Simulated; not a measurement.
**The W2NS2 MXene monolayer between two gates**

How does the W2NS2 MXene monolayer take up charge from its gate?

Main program and level: unnamed code; plane-wave DFT, PBE-D3(BJ), built-in PAW.

**1. The starting structure**

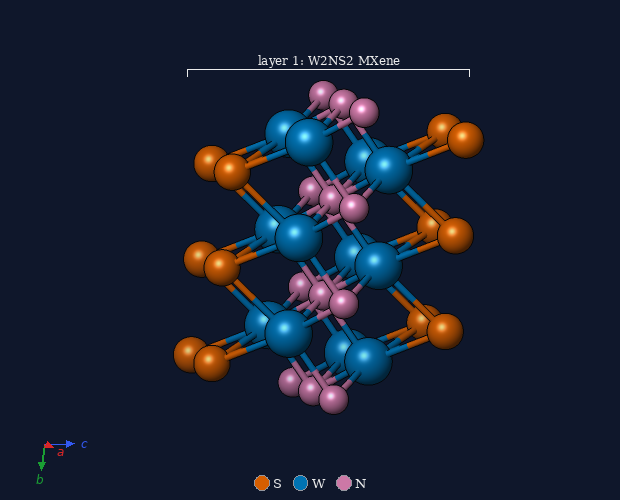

Start, viewed from the side, with the c axis across the page; sulfur orange, tungsten blue, nitrogen pink. 2×3×1 cells are drawn. Some periodic images of atoms are drawn too.

The cell holds 5 atoms: 2 S, 2 W and 1 N. Its edges and angles: a = 3.054 Å, b = 3.054 Å, c = 42.977 Å, α = 90.0°, β = 90.0°, γ = 120.0°. Vacuum lies along c.

**2. Relaxation**

The starting cell is a guess, so the in-plane lattice and the atoms are relaxed first, with the slab cut off from its images along the normal.

Contents of input.yaml:

```yaml
crystal:
  lattice:
    - [3.053908, 0.0, 0.0]
    - [-1.526954, 2.6447619088, 0.0]
    - [0.0, 0.0, 42.9772096949]
  atoms:
    - { symbol: S, position: [0.3333333333, 0.6666666667, 0.4304607054] }
    - { symbol: W, position: [0.6666666667, 0.3333333333, 0.4719620994], spin: 1.0 }
    - { symbol: "N", position: [0.0, 0.0, 0.5] }
    - { symbol: W, position: [0.3333333333, 0.6666666667, 0.5280379006], spin: 1.0 }
    - { symbol: S, position: [0.6666666667, 0.3333333333, 0.5695392946] }
  periodic: [true, true, false]
magnetization:
  spin_polarized: true
kpoints:
  mp_grid: { grid: [12, 12, 1] }
hamiltonian:
  xc: pbe
  dispersion: d3bj
scf:
  occupations: { method: fermi_dirac, width: 0.05 }
  convergence: { dr2_threshold: 1.0e-09 }
relax:
  f_tol: 0.004
  max_steps: 90
  cell: {}
output:
  write_potential: true
  write_density: true
  volumetric_format: npy
```

Command:

```
$ dft run input.yaml --threads 4 --pin off --max-ram 12288MiB --backend cpu --events-out ev --progress --plain --runs-dir out
```

Numbers of over 12 decimals in the logs are rounded to 6 here.

Output:

```text
Warning: relax.cell: scf.convergence.dr2_threshold = 1e-9 eV is looser than the 1.95870095071e-10 eV advised for a relaxation that steers and ends on the stress (1e-10 eV for each atom of the cell: 5, times the square of relax.cell.stress_2d_tol = 0.05 N/m over 16.0 Å (the atoms' height at the walk's start and 5 Å past either face), 3.129e-2 GPa, over a crystal's default 0.05). What an SCF threshold leaves in a stress goes as its square root, and in the free energy as the threshold itself, and one threshold admits the most on a small cell: [figures from the program's tests cut] Set scf.convergence.dr2_threshold to 1.95870095071e-10 eV or tighter. [rest of the remark cut]
Engine: dft, aarch64-unknown-linux-gnu
Pseudopotentials: kind: paw
Pseudopotential: S, paw, valence charge 6, recommended cutoff 420 eV (normal), S.paw
Pseudopotential: W, paw, valence charge 14, recommended cutoff 420 eV (normal), W.paw
Pseudopotential: N, paw, valence charge 5, recommended cutoff 420 eV (normal), N.paw
Functional definition: PBE
  parameter kappa = 0.804
  parameter beta = 0.066725
  exchange = pbe_x(kappa = kappa, mu = beta*pi^2/3)
  correlation = pbe_c(beta = beta)
Crystal: 5 atoms, lattice volume = 347.121 Å³
Basis set: ecut = 420 eV, 6731 PW (Γ), exchange–correlation on 48×48×576 points (8 copies of the dense FFT grid, shifted against one another)
Bands: 29, of which v1, the nominal top of the filled ones, is band 23 counted from 1 (22 counted from 0)
Symmetry: 12 space group operations
Space group: P-3m1 (ITA 164), of the structure as read, at distance tolerance 7.0e-5 Å
Magnetic group: BNS 164.85 (UNI 1315), of the structure as read, at distance tolerance 7.0e-5 Å
k-points: 19 of 144
Non-local potential: S, projectors of the file, l = 0: 2, l = 1: 2, l = 2: 2
Non-local potential: W, projectors of the file, l = 0: 3, l = 1: 2, l = 2: 2, l = 3: 1
Non-local potential: N, projectors of the file, l = 0: 2, l = 1: 2, l = 2: 1
PAW form: soft (Blöchl's): semilocal exchange-correlation on the pseudo side does not see the compensation charge
PAW one-centre angular grid: S, 110 points (default); XC on 64 Gauss nodes
PAW one-centre angular grid: W, 590 points (default); XC on 64 Gauss nodes
PAW one-centre angular grid: N, 110 points (default); XC on 64 Gauss nodes
Initial density: superposition of atomic densities (neutral atoms: chi_scale 0, normalization atom)
Starting moments: Σ|m| = 2 μB on 2 of 5 sites
Initial wavefunctions: pseudopotential atomic-orbital guess
Functional: x = pbe(κ = 0.804, μ = 0.219515), c = pbe(β = 0.066725)
SCF iter   1: F=—  HF=-22961.756208 eV  |F-HF|=—  |Δ(HF+E_count)|=         —  Δρ=2.36e-2 (↑2.36e-2 ↓1.93e-2)  dr2=7.60e0  dr2_m=9.58e-2  M=0.977 μB ∫|m|=1.123 μB  β_m=0.30  ethr=3.10e-3  ⟨swp⟩=16.5  Hψ=9261  notcnv=0
Mixer restart at iter 1: flushing history
preconditioner: auto → LDOS  [metal: Δε(μ)=0.056 eV  Ē_g=9.398 eV  σ=0.050 eV  W_gap=0.27  n_scr=26 (ndim 8)  ℏωp=10.7 eV  f_vac=0.769  D(μ)=2.88/eV (n_scr^D=16)]
spin=Collinear: LDOS preconditioning applied to the charge; magnetization (m = ρ↑ − ρ↓) channel mixes plain (no charge-response kernel on spin).
SCF iter   2: F=—  HF=-22960.807124 eV  |F-HF|=—  |Δ(HF+E_count)|=   9.49e-1  Δρ=1.71e-2 (↑1.71e-2 ↓1.43e-2)  dr2=4.16e0  dr2_m=5.77e-2  M=0.875 μB ∫|m|=1.011 μB  β_m=0.60  ethr=3.10e-3  ⟨swp⟩=3.6  Hψ=2401  notcnv=0  defer=26
SCF iter   3: F=—  HF=-22959.965131 eV  |F-HF|=—  |Δ(HF+E_count)|=   8.42e-1  Δρ=3.30e-3 (↑3.30e-3 ↓3.07e-3)  dr2=1.94e-1  dr2_m=1.16e-2  M=0.510 μB ∫|m|=0.592 μB  β_m=0.58  ethr=3.10e-3  ⟨swp⟩=4.3  Hψ=2771  notcnv=0  defer=26
SCF iter   4: F=—  HF=-22960.024400 eV  |F-HF|=—  |Δ(HF+E_count)|=         —  Δρ=3.03e-3 (↑2.55e-3 ↓3.03e-3)  dr2=1.61e-2  dr2_m=2.21e-2  M=0.169 μB ∫|m|=0.217 μB  β_m=0.58  ethr=4.32e-4  ⟨swp⟩=3.8  Hψ=2893  notcnv=0  defer=18
SCF iter   5: F=—  HF=-22960.025212 eV  |F-HF|=—  |Δ(HF+E_count)|=   8.11e-4  Δρ=1.58e-3 (↑1.48e-3 ↓1.58e-3)  dr2=1.96e-3  dr2_m=7.20e-3  M=0.106 μB ∫|m|=0.136 μB  β_m=0.79  ethr=3.58e-5  ⟨swp⟩=3.8  Hψ=2788  notcnv=0  defer=19
SCF iter   6: F=—  HF=-22960.026808 eV  |F-HF|=—  |Δ(HF+E_count)|=   1.60e-3  Δρ=3.39e-4 (↑2.51e-4 ↓3.39e-4)  dr2=2.31e-4  dr2_m=2.50e-4  M=0.025 μB ∫|m|=0.032 μB  β_m=0.84  ethr=4.35e-6  ⟨swp⟩=3.4  Hψ=2655  notcnv=0  defer=19
SCF iter   7: F=—  HF=-22960.026875 eV  |F-HF|=—  |Δ(HF+E_count)|=   6.74e-5  Δρ=7.99e-5 (↑7.99e-5 ↓5.70e-5)  dr2=2.02e-5  dr2_m=1.19e-5  M=0.006 μB ∫|m|=0.008 μB  β_m=0.80  ethr=5.12e-7  ⟨swp⟩=3.3  Hψ=2667  notcnv=0  defer=19
SCF iter   8: F=—  HF=-22960.026883 eV  |F-HF|=—  |Δ(HF+E_count)|=   7.85e-6  Δρ=2.13e-5 (↑1.23e-5 ↓2.13e-5)  dr2=2.34e-6  dr2_m=5.98e-7  M=0.001 μB ∫|m|=0.001 μB  β_m=0.82  ethr=4.48e-8  ⟨swp⟩=3.3  Hψ=2560  notcnv=0  defer=19
SCF iter   9: F=—  HF=-22960.026886 eV  |F-HF|=—  |Δ(HF+E_count)|=   2.30e-6  Δρ=6.49e-6 (↑6.49e-6 ↓4.08e-6)  dr2=9.07e-8  dr2_m=7.60e-8  M=0.000 μB ∫|m|=0.000 μB  β_m=0.88  ethr=5.21e-9  ⟨swp⟩=3.4  Hψ=2556  notcnv=0  defer=19
SCF iter  10: F=—  HF=-22960.026886 eV  |F-HF|=—  |Δ(HF+E_count)|=   3.65e-7  Δρ=2.04e-6 (↑2.04e-6 ↓1.45e-6)  dr2=3.20e-9  dr2_m=9.12e-9  M=0.000 μB ∫|m|=0.000 μB  β_m=0.94  ethr=2.02e-10  ⟨swp⟩=3.8  Hψ=2762  notcnv=0  defer=19
SCF iter  11: F=—  HF=-22960.026886 eV  |F-HF|=—  |Δ(HF+E_count)|=   3.01e-8  Δρ=2.17e-7 (↑2.14e-7 ↓2.17e-7)  dr2=1.78e-10  dr2_m=1.30e-10  M=0.000 μB ∫|m|=0.000 μB  β_m=0.97  ethr=7.11e-12  ⟨swp⟩=4.4  Hψ=3186  notcnv=0  defer=19
SCF iter  12: F=-22960.026886 eV  HF=-22960.026886 eV  |F-HF|=2.04e-10  |Δ(HF+E_count)|=   2.88e-9  Δρ=5.39e-8 (↑3.47e-8 ↓5.39e-8)  dr2=4.33e-11  dr2_m=1.36e-12  M=0.000 μB ∫|m|=0.000 μB  ethr=1.00e-12  ⟨swp⟩=9.9  Hψ=9611  notcnv=0
WARN: the starting moments were not kept: the SCF closed with an absolute magnetisation of 1.9e-6 μB, where they sum to 2 μB in size (2 sites). That is at most 0.1 of that sum. Measured as dr2_m measures the in/out step, that magnetisation stands 3.4e-13 eV from none, at or under the dr2_threshold of 1.0e-9 eV: it is no larger than a step whose dr2_m would equal this threshold. The system may hold no moment; this SCF [...]
SCF 1 converged in 12 iterations: F = -22960.026886 eV  dr2 = 4.33e-11
  greatest PAW one-centre occupation: 1.000 electrons in one spin orbital (limit 2), on the W atom at site 3 (counted from 0), in its partial waves of l = 0
[...]
relax step   5: F+E_penalty+E_count = -22960.66823447 eV  Δ(F+E_penalty+E_count) = -5.994e-2 eV  max|allowed force component| = 6.124e-2 eV/Å  Δτ_max = 0.0855 Å  P = -1.007 N/m  Ω = 336.253 Å³  energy of the carried Pulay correction = +2.399e-3 eV  fix = [c, alpha, beta]  reactions: c -0.000 N/m  (10 SCF iters, accepted)
[...]
relax step   6: F+E_penalty+E_count = -22960.67004044 eV  Δ(F+E_penalty+E_count) = -1.806e-3 eV  max|allowed force component| = 5.797e-3 eV/Å  Δτ_max = 0.0057 Å  P = -0.086 N/m  Ω = 334.179 Å³  energy of the carried Pulay correction = +2.866e-3 eV  fix = [c, alpha, beta]  reactions: c -0.000 N/m  (8 SCF iters, accepted)
[...]
relax step   7: F+E_penalty+E_count = -22960.67008421 eV  Δ(F+E_penalty+E_count) = -4.378e-5 eV  max|allowed force component| = 5.463e-4 eV/Å  Δτ_max = 0.0002 Å  P = -0.001 N/m  Ω = 334.030 Å³  energy of the carried Pulay correction = +2.899e-3 eV  fix = [c, alpha, beta]  reactions: c -0.000 N/m  (6 SCF iters, accepted)
[...]
relax step   8: F+E_penalty+E_count = -22960.66769568 eV  Δ(F+E_penalty+E_count) = +2.389e-3 eV  max|allowed force component| = 3.517e-4 eV/Å  Δτ_max = 0.0000 Å  P = -0.052 N/m  Ω = 334.030 Å³  fix = [c, alpha, beta]  reactions: c -0.000 N/m  stress off target by 5.18e-2 N/m on what of the cell is left free  SCF on the basis re-selected at this cell (its energy is not comparable with the rows above)  (5 SCF iters)
[...]
relax step   9: F+E_penalty+E_count = -22960.66773886 eV  Δ(F+E_penalty+E_count) = -4.318e-5 eV  max|allowed force component| = 7.350e-4 eV/Å  Δτ_max = 0.0008 Å  P = +0.001 N/m  Ω = 333.866 Å³  energy of the carried Pulay correction = +3.680e-5 eV  fix = [c, alpha, beta]  reactions: c +0.000 N/m  (6 SCF iters, accepted)
iter 1 solved again at ethr=3.30e-7 eV; its pass at ethr=3.10e-3 eV (dr2=1.49e-4 eV) is discarded
SCF iter   1: F=—  HF=-22960.667540 eV  |F-HF|=—  |Δ(HF+E_count)|=         —  Δρ=7.00e-7 (↑6.91e-7 ↓7.00e-7)  dr2=3.94e-9  dr2_m=1.18e-11  M=0.000 μB ∫|m|=0.000 μB  β_m=0.65  ethr=3.30e-7  ⟨swp⟩=7.1  Hψ=15244  notcnv=0
eigensolver tolerance schedule: the retry pair's looser diagonalisation over-reported the residual by 37741.25 of it (diagonalisation noise at an unbounded share of the residual, at the tolerance the schedule requests for it); recorded, not acted on — ethr = c·dr2/N_el stays at c = 1.0e-1
preconditioner: auto → LDOS  [metal: Δε(μ)=0.043 eV  Ē_g=8.846 eV  σ=0.050 eV  W_gap=0.21  n_scr=22 (ndim 8)  ℏωp=10.9 eV  f_vac=0.769  D(μ)=2.70/eV (n_scr^D=16)]
spin=Collinear: LDOS preconditioning applied to the charge; magnetization (m = ρ↑ − ρ↓) channel mixes plain (no charge-response kernel on spin).
SCF iter   2: F=—  HF=-22960.667699 eV  |F-HF|=—  |Δ(HF+E_count)|=   1.59e-4  Δρ=4.23e-7 (↑4.23e-7 ↓4.19e-7)  dr2=2.73e-9  dr2_m=3.68e-12  M=0.000 μB ∫|m|=0.000 μB  β_m=0.34  ethr=8.76e-12  ⟨swp⟩=8.4  Hψ=6099  notcnv=0
SCF iter   3: F=—  HF=-22960.667699 eV  |F-HF|=—  |Δ(HF+E_count)|=   2.78e-9  Δρ=2.65e-7 (↑2.65e-7 ↓2.57e-7)  dr2=5.31e-10  dr2_m=4.22e-12  M=0.000 μB ∫|m|=0.000 μB  β_m=0.67  ethr=6.08e-12  ⟨swp⟩=3.3  Hψ=1992  notcnv=0
SCF iter   4: F=-22960.667699 eV  HF=-22960.667699 eV  |F-HF|=1.02e-10  |Δ(HF+E_count)|=  4.15e-10  Δρ=7.22e-8 (↑6.87e-8 ↓7.22e-8)  dr2=2.52e-11  dr2_m=6.45e-13  M=0.000 μB ∫|m|=0.000 μB  ethr=1.18e-12  ⟨swp⟩=15.2  Hψ=10904  notcnv=0
the starting moments were not kept: the SCF closed with an absolute magnetisation of 2.1e-6 μB, where they sum to 2 μB in size (2 sites). That is at most 0.1 of that sum. Measured as dr2_m measures the in/out step, that magnetisation stands 4.1e-13 eV from none, at or under the dr2_threshold of 1.0e-9 eV: it is no larger than a step whose dr2_m would equal this threshold.
SCF 10 converged in 4 iterations: F = -22960.667699 eV  dr2 = 2.52e-11
relax step  10: F+E_penalty+E_count = -22960.66769924 eV  Δ(F+E_penalty+E_count) = +3.961e-5 eV  max|allowed force component| = 7.409e-4 eV/Å  Δτ_max = 0.0000 Å  P = +0.001 N/m  Ω = 333.866 Å³  fix = [c, alpha, beta]  reactions: c +0.000 N/m  stress off target by 5.92e-4 N/m on what of the cell is left free  SCF on the basis re-selected at this cell (its energy is not comparable with the rows above)  (4 SCF iters)
basis re-selected at this cell: Δ(F+E_penalty+E_count) = +3.961e-5 eV, ΔP = -0.000 N/m vs the last step (what re-selecting the basis moved, of the pressure what is left beyond the Pulay correction that the steps carried, after the strain that the cell walked since its last selection, with what the two solves' SCF thresholds leave and, on support functions, any second-order correction that the steps lacked; it is no m [...]
SCF converged after 4 iterations
Magnetization: 0.0000 μB (22.5000 up, 22.5000 down)
Absolute magnetization: 0.0000 μB (∫|ρ↑−ρ↓|, with the PAW one-centre terms)
Spin contamination: 0.0000 ħ² per cell (⟨S²⟩ above its minimum at these occupations)
Per-site moments (μB) at R_I (Å): [(-9.956912766305981e-8, 0.987563), (4.670553829197996e-7, 0.920175), (1.2802779449749554e-7, 0.920175), (4.6705538295163895e-7, 0.920175), (-9.956912770395604e-8, 0.987563)]
Free energy (F): -22960.667699 eV
Harris-Foulkes:  -22960.667699 eV  (|F-HF|=1.02e-10)
Internal energy: -22960.645992 eV  (E = F + TS)
E sigma→0 (E₀):  -22960.656845 eV
Entropy (-TS):   -0.021708 eV (-4.342 meV/atom)
Fermi energy:    -4.970321 eV
--- Per-component energies (eV) ---
  E_band       = -1180.329370
  E_kinetic    = 1251.660459
  E_local      = -201019.204924  (includes V_loc(G=0)·N_el)
  E_nonlocal   = 104.197447
  E_hartree    = 99746.947986
  E_xc         = -790.006240
  E_vxc        = -731.445609  (∫ρ·V_xc dr)
  E_paw        = -18453.027233  (= ΣΔE_a)
  E_vpaw       = -279.432350  (= ΣTr[D̂ρ^β])
  E_aug_tail   = -0.000055  (compensation charges beyond the density's cutoff)
  E_ewald      = 96200.643644
  E_disp       = -1.857077  (pairwise vdW)
  E_smearing   = -0.021708  (= −TS)
  E_closure    = -0.000000  (closes the sum)
  Σ components = -22960.667699   (vs F -22960.667699, Δ=0.00e0)
--- Forces (eV/Å), atoms counted from 1 ---
  atom   1  S     -0.00000000     0.00000000    -0.00074093
  atom   2  W      0.00000000    -0.00000000     0.00028589
  atom   3  N      0.00000000     0.00000000     0.00000000
  atom   4  W      0.00000000     0.00000000    -0.00028589
  atom   5  S      0.00000000    -0.00000000     0.00074093
  max |Σ_I F_I| component: 4.63e-18 eV/Å
--- 2D stress c σ (N/m, compression-positive) ---
        0.000592       0.000000       0.000000
        0.000000       0.000592      -0.000000
        0.000000      -0.000000       0.000000
  P = ½ c Tr σ = 0.0006 N/m
--- Band table (eV; the first three rows and the last of 38) ---
  k-point 0 ↑: bands = [... 19 lower, -5.6742, -5.6742, -5.6690, -5.6690, -5.5101, -4.8218, -4.8218, -2.2651, ... 2 higher]
  k-point 1 ↑: bands = [... 19 lower, -6.7181, -6.4541, -5.4042, -5.2627, -4.9661, -4.8297, -4.7520, -2.5391, ... 2 higher]
  k-point 2 ↑: bands = [... 19 lower, -6.9096, -6.9088, -6.0157, -5.2039, -5.0552, -4.2666, -3.9463, -2.5806, ... 2 higher]
  k-point 18 ↓: bands = [... 19 lower, -9.2184, -5.1711, -4.6867, -4.6867, -4.0592, -3.2920, -3.2920, -2.2858, ... 2 higher]
  the weakly bound empty levels are not read free of the cell's end (no_gap_told)
--- Relaxed structure (8 steps of the walk, 7 accepted, 2 SCFs on fresh bases) ---
  F+E_penalty+E_count = -22960.66769924 eV   max|allowed force component| = 7.409e-4 eV/Å   (the final SCF, on the basis selected at the relaxed cell)
  cell:  # Å, volume = 333.8661 Å³
    - [2.995034, 0.0, 0]
    - [-1.497517, 2.593775, 0]
    - [0, 0, 42.9772096949]
  atoms:
    - { symbol: S, position: [0.333333, 0.666667, 0.428682] }
    - { symbol: W, position: [0.666667, 0.333333, 0.467209] }
    - { symbol: N, position: [0, 0, 0.5] }
    - { symbol: W, position: [0.333333, 0.666667, 0.532791] }
    - { symbol: S, position: [0.666667, 0.333333, 0.571318] }
```

Wall time 77 s (4 threads of Arm Neoverse V2, shared host); peak memory 0.89 GiB; 5 min of CPU time.

Step by step:

| step | energy less that of the first step (eV) | largest force component (eV/Å) | volume (Å³) |
| --- | --- | --- | --- |
| 1 | 0.0000 | 3.3918 | 347.12 |
| 2 | -0.4703 | 0.6941 | 355.40 |
| 3 | -0.5814 | 0.4447 | 349.27 |
| 4 | -0.5803 | 0.6218 | 328.19 |
| 5 | -0.6413 | 0.0612 | 336.25 |
| 6 | -0.6432 | 0.0058 | 334.18 |
| 7 | -0.6432 | 0.0005 | 334.03 |
| 8* | -0.6408 | 0.0004 | 334.03 |
| 9 | -0.6409 | 0.0007 | 333.87 |
| 10* | -0.6408 | 0.0007 | 333.87 |

Relaxation steps marked * repeat the geometry before them on a plane-wave basis chosen anew for their cell, so energy and pressure can jump there. Relaxation step 4 was tried and not accepted.

The run keeps the 12 symmetry operations that it works with, so distortions that break them were not tested.

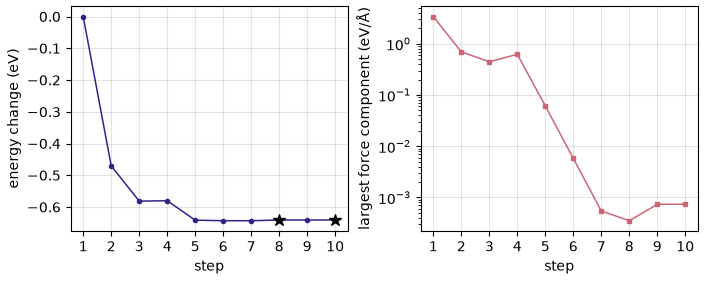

Energy and largest force along the relaxation. Stars mark steps on a basis chosen anew.

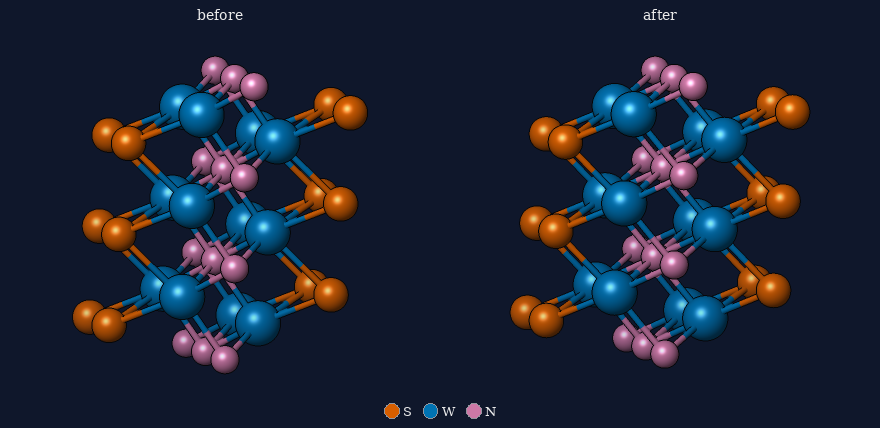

The structure before and after the relaxation, drawn at the same scale.

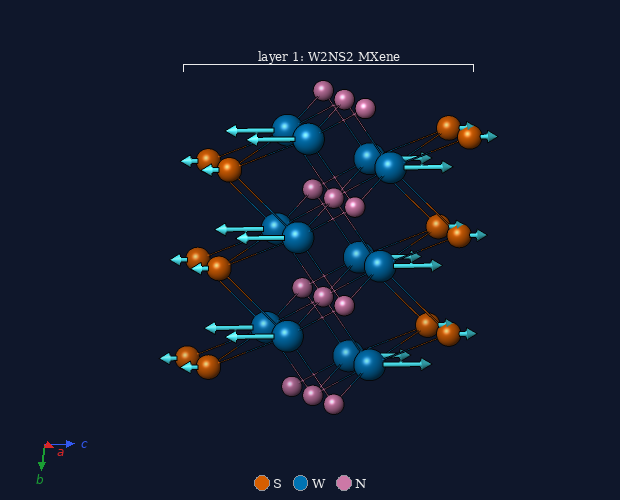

Displacements in the relaxation, exaggerated, measured against the changing cell; the longest in the cell stands for 0.20 Å. 2×3×1 cells are drawn. Some periodic images of atoms are drawn too.

| cell as run | before | after | change |
| --- | --- | --- | --- |
| a (Å) | 3.054 | 2.995 | -1.9 % |
| b (Å) | 3.054 | 2.995 | -1.9 % |

The atoms that moved most (Å, along periodic axes as changes of fractional coordinates times the final cell, across vacuum about the mean position):

| atom | dx | dy | dz | length |
| --- | --- | --- | --- | --- |
| W4 | 0.000 | 0.000 | 0.204 | 0.204 |
| W2 | 0.000 | 0.000 | -0.204 | 0.204 |
| S1 | 0.000 | 0.000 | -0.076 | 0.076 |
| S5 | 0.000 | 0.000 | 0.076 | 0.076 |

Final coordinates:

```xyz
5
Lattice="2.9950 0.0000 0.0000 -1.4975 2.5938 0.0000 0.0000 0.0000 42.9772" Properties=species:S:1:pos:R:3
S     0.0000    1.7292   18.4235
W     1.4975    0.8646   20.0793
N     0.0000    0.0000   21.4886
W     0.0000    1.7292   22.8979
S     1.4975    0.8646   24.5537
```

Numbers from this step:

| Item | Value |
| --- | --- |
| energy at zero smearing | -22960.6568 eV |

The lattice constant a goes from 3.054 to 2.995 Å.

[end of part 1 of 4]

[Logs are printed without paths, hosts, clocks, repeated set-up lines and the standing remarks that a program may print on its own settings, such as how far it seeks lower states.]

[Hosts, paths, dates, database ids (printed as entryN), source tags and the programs' standing remarks are cut or masked in the printed files.]

[Maps of the electrostatic potential energy from the program leave out the sawtooth potential of an applied field or a dipole correction, so their vacuum need not be flat; planar profiles and work functions include it.]
